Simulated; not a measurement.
# Mo₂N: zone-centre modes as displacements

A single layer of Mo₂N with a hexagonal cell, 2.7 Å from its lowest to its highest nuclei, with a = 2.758 Å in the plane. The arrows show how the atoms move in three of the vibrations at the zone centre; half a period later all arrows turn round. Modes computed with LDA by linear response (a plane-wave cutoff of 420 eV and 18 × 18 × 1 k-points).

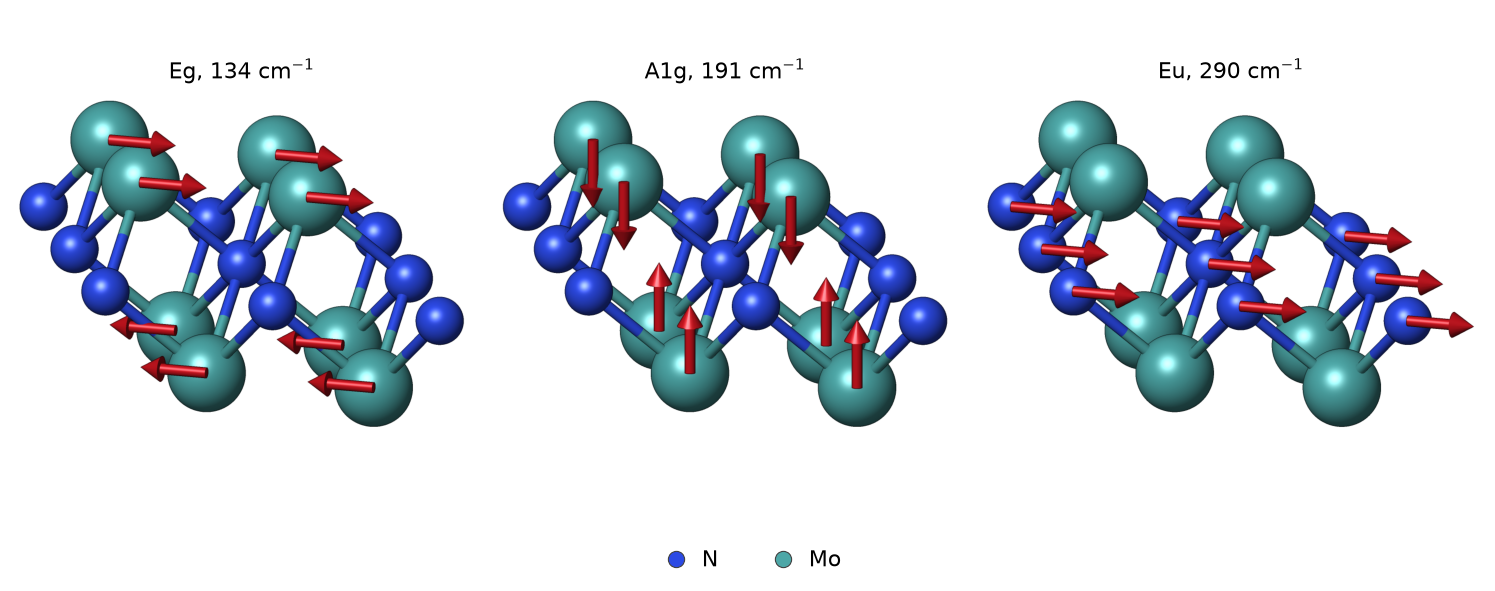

- The Eg mode at 134 cm⁻¹ is twofold, so the motion can also point elsewhere; in it the N atom stays at rest and the Mo atoms move.
- The A1g mode at 191 cm⁻¹: the N atom stays at rest and the Mo atoms move.
- The Eu mode at 290 cm⁻¹ is twofold, so the motion can also point elsewhere; in it N has 93 % of the kinetic energy.

Away from the zone centre this structure has imaginary frequencies with LDA, so it isn't stable at this level.

Cost of the run (DFPT phonons, LDA, Mo2N, 3 atoms, k-mesh 18×18×1, cutoff 420 eV): 41 s of wall time on 8 threads of Arm Neoverse V2, shared host.
